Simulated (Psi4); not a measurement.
## Single-point calculation of SnF4 (charge +1)

- system: SnF4, charge +1, multiplicity 2
- method: OMP2/def2-SVP, UHF (Psi4 1.11)

The run did not end well. The geometry is that of the parent species in another charge or spin state. The geometry comes from this level: PBE0-D4/def2-TZVP.

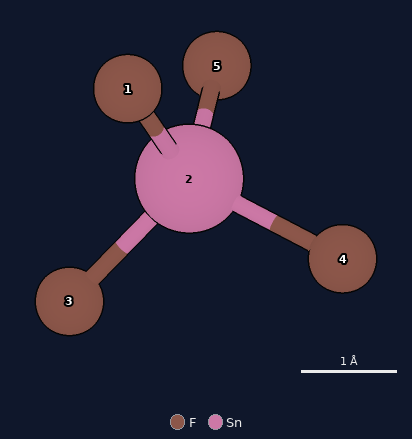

*The input geometry (ball-and-stick view, seen at a tilt; atoms are numbered from 1 in the order of the input). Sticks mark near contacts.*

### Outcome

```json
{"quantity": "outcome", "value": "not converged"}
{"quantity": "hardware", "value": "1 thread of AMD EPYC (Zen 3), 176 GiB of memory available, shared host"}
{"quantity": "wall time", "value": "19 s"}
{"quantity": "peak memory", "value": "0.25 GiB"}
```

### What went wrong

The run did not converge: “Fatal Error: SCF did not converge and FAIL_ON_MAXITER is set to true.” Its last values are not results.

### Input file (calc.in)
```
memory 2200 MB

molecule {
  1 2
  F      0.24623131    -1.64670734     3.13070927
  Sn     0.01870829    -0.02777897    -0.01568473
  F     -2.42905396     2.53223301     0.14758761
  F     -0.90253320    -2.38823588    -2.49595027
  F      3.16056694     1.39121637    -0.84508552
  units au
  symmetry c1
  no_reorient
  no_com
}

set {
  basis                     def2-SVP
  reference                 uhf
  puream                    true
  e_convergence             1e-09
  d_convergence             1e-06
  scf_type                  pk
  num_frozen_docc           8
  maxiter                   150
  guess                     sap
  orbital_optimizer_package ooo
}

e, wfn = energy('omp2', return_wfn=True)
print_variables()
```

Launch command:
```bash
psi4 calc.in calc.out -n 1
```

### The program's output
```
Psi4 1.11 release

   => Loading Basis Set <=

    Name: DEF2-SVP
    Role: ORBITAL
    Keyword: BASIS

    !!!  WARNING: ECP capability is in beta. Please check occupations closely.  !!!

         ---------------------------------------------------------
                                   SCF
                              UHF Reference
                        1 Threads,   2098 MiB Core
         ---------------------------------------------------------

  ==> Geometry <==

    Molecular point group: c1
    Full point group: C1

    Geometry (in Bohr), charge = 1, multiplicity = 2:

       Center              X                  Y                   Z               Mass
    ------------   -----------------  -----------------  -----------------  -----------------
         F            0.246231310000    -1.646707340000     3.130709270000    18.998403162730
         SN           0.018708290000    -0.027778970000    -0.015684730000   119.902201630000
         F           -2.429053960000     2.532233010000     0.147587610000    18.998403162730
         F           -0.902533200000    -2.388235880000    -2.495950270000    18.998403162730
         F            3.160566940000     1.391216370000    -0.845085520000    18.998403162730

  Running in c1 symmetry.

  Rotational constants: A =      0.09453  B =      0.09447  C =      0.09446 [cm^-1]
  Rotational constants: A =   2833.84290  B =   2832.14598  C =   2831.94304 [MHz]
  Nuclear repulsion =  307.301543268567912

  Charge       = 1
  Multiplicity = 2
  Electrons    = 57
  Nalpha       = 29
  Nbeta        = 28

  ==> Algorithm <==

  SCF Algorithm Type is PK.
  DIIS enabled.
  MOM disabled.
  Fractional occupation disabled.
  Guess Type is SAP.
  Energy threshold   = 1.00e-09
  Density threshold  = 1.00e-06
  Integral threshold = 1.00e-12

  ==> Primary Basis <==

  Basis Set: DEF2-SVP
    Blend: DEF2-SVP
    Number of shells: 34
    Number of basis functions: 82
    Number of Cartesian functions: 88
    Spherical Harmonics?: true
    Max angular momentum: 2

  Core potential: DEF2-SVP
    Number of shells: 4
    Number of ECP primitives: 18
    Number of ECP core electrons: 28
    Max angular momentum: 3

  ==> Integral Setup <==

  Using in-core PK algorithm.
   Calculation information:
      Number of atoms:                   5
      Number of AO shells:              34
      Number of primitives:             71
      Number of atomic orbitals:        88
      Number of basis functions:        82

      Integral cutoff                 1.00e-12
      Number of threads:                 1

  Performing in-core PK
  Using 11583812 doubles for integral storage.
  We computed 146943 shell quartets total.
  Whereas there are 177310 unique shell quartets.

  ==> DiskJK: Disk-Based J/K Matrices <==

    J tasked:                  Yes
    K tasked:                  Yes
    wK tasked:                  No
    Memory [MiB]:             1573
    Schwarz Cutoff:          1E-12

  Minimum eigenvalue in the overlap matrix is 4.3652475625E-02.
  Reciprocal condition number of the overlap matrix is 1.3228919886E-02.
    Using symmetric orthogonalization.

  ==> Pre-Iterations <==

  ==> SAP guess <==

   => Molecular Quadrature <=

    Radial Scheme          =       TREUTLER
    Pruning Scheme         =           NONE
    Nuclear Scheme         =       TREUTLER

    Blocking Scheme        =         OCTREE
    BS radius alpha        =              1
    Pruning alpha          =              1
    Radial Points          =             75
    Spherical Points       =            302
    Total Points           =         108919
    Total Blocks           =            889
    Max Points             =            256
    Max Functions          =             80
    Weights Tolerance      =       1.00E-15

   -------------------------------------------------------
    Irrep   Nso     Nmo     Nalpha   Nbeta   Ndocc  Nsocc
   -------------------------------------------------------
     A         82      82      29      28      28       1
   -------------------------------------------------------
    Total      82      82      29      28      28       1
   -------------------------------------------------------

  ==> Iterations <==

                        Total Energy        Delta E     RMS |[F,P]|

   @UHF iter   1:  -418.52826087502706   -4.18528e+02   2.56470e-01 ODA
   @UHF iter   2:  -608.91850596799895   -1.90390e+02   2.58469e-02 ADIIS+DIIS
   @UHF iter   3:  -610.08724921342775   -1.16874e+00   8.91365e-03 ADIIS+DIIS
   @UHF iter   4:  -610.23374103199171   -1.46492e-01   2.55177e-03 EDIIS+DIIS
   @UHF iter   5:  -610.25212160825777   -1.83806e-02   6.88607e-04 ADIIS+DIIS
   @UHF iter   6:  -610.25596332194573   -3.84171e-03   3.26004e-04 ADIIS+DIIS
   @UHF iter   7:  -610.25780326303902   -1.83994e-03   2.20784e-04 ADIIS+DIIS
   @UHF iter   8:  -610.25855510051827   -7.51837e-04   1.88413e-04 ADIIS+DIIS
   @UHF iter   9:  -610.25949370100921   -9.38600e-04   2.67588e-04 ADIIS+DIIS
   @UHF iter  10:  -610.25949370100921    0.00000e+00   1.92119e-04 ADIIS+DIIS
[... 130 lines of further cycles ...]
   @UHF iter 141:  -610.32571993926945   -2.80322e-04   1.60135e-04 ODA
   @UHF iter 142:  -610.32598160607574   -2.61667e-04   1.54888e-04 ODA
   @UHF iter 143:  -610.32622554733507   -2.43941e-04   1.49704e-04 ODA
   @UHF iter 144:  -610.32645269157024   -2.27144e-04   1.44596e-04 ADIIS+DIIS
   @UHF iter 145:  -610.32645269157024    0.00000e+00   3.06524e-05 ADIIS+DIIS
   @UHF iter 146:  -610.32645269157024    0.00000e+00   2.02505e-05 ADIIS+DIIS
   @UHF iter 147:  -610.32645269157024    0.00000e+00   1.88737e-05 ADIIS+DIIS
   @UHF iter 148:  -610.32645269157024    0.00000e+00   1.88516e-05 ADIIS+DIIS
   @UHF iter 149:  -610.32645269157024    0.00000e+00   1.89663e-05 ADIIS+DIIS
   @UHF iter 150:  -610.32645269157024    0.00000e+00   2.86323e-05 ADIIS+DIIS

RuntimeError:
Fatal Error: SCF did not converge and FAIL_ON_MAXITER is set to true.

Printing out the relevant lines from the Psithon --> Python processed input file:
    core.set_global_option("SCF_TYPE", "pk")
    core.set_global_option("NUM_FROZEN_DOCC", 8)
    core.set_global_option("MAXITER", 150)
    core.set_global_option("GUESS", "sap")
    core.set_global_option("ORBITAL_OPTIMIZER_PACKAGE", "ooo")
--> e, wfn = energy('omp2', return_wfn=True)
    print_variables()

!----------------------------------------------------------------------------------!
!                                                                                  !
! Fatal Error: SCF did not converge and FAIL_ON_MAXITER is set to true.            !
!                                                                                  !
!----------------------------------------------------------------------------------!

    Psi4 run time: 0:00:17.92
```
